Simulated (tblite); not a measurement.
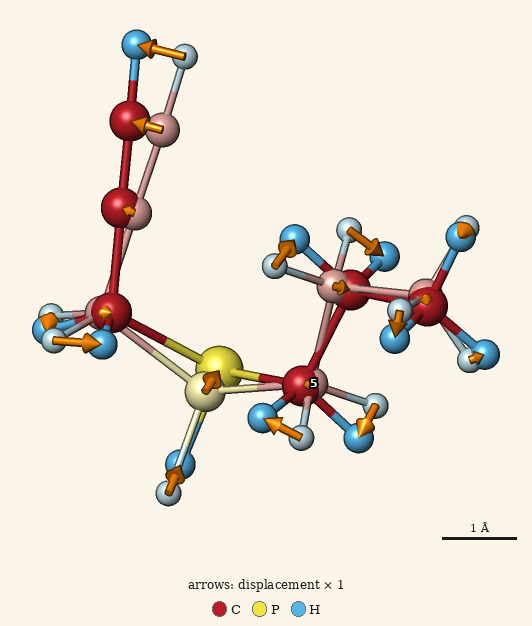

A relaxation of C$_{6}$H$_{11}$P. The starting structure is drawn faded, the final one solid; orange arrows show the displacements, at their true length. The two geometries are superimposed by the best rigid fit.

A ball-and-stick model, seen at a tilt.

The calculation used GFN2-xTB geometry optimisation, gas phase (tblite 0.8.0). 

### Atoms of which element are displaced furthest, and by how much?

Hydrogen: up to 0.74 Å, against 0.48 Å for phosphorus.

### What did the optimiser do to the structure, and how much energy did it gain?

The atom that moves furthest after the best rigid fit is an H atom (0.74 Å). Largest moves by element: H 0.74 Å, P 0.48 Å, C 0.48 Å. Near-neighbour distances that change, for instance: H–P 1.485 → 1.405 Å, C–P 1.814 → 1.878 Å, C–H 1.139 → 1.095 Å, C–P 1.821 → 1.863 Å. Among the angles between lasting bonds that change: C–P–C 117.2° → 99.8°, C–P–H 105.9° → 93.2°, C–P–H 105.6° → 94.2°. Among other motions, groups turn about C–C by about 35°, C–P by about 30°, C–P by about 30°. After 97 geometry steps the energy has fallen by 27.3 kcal/mol.
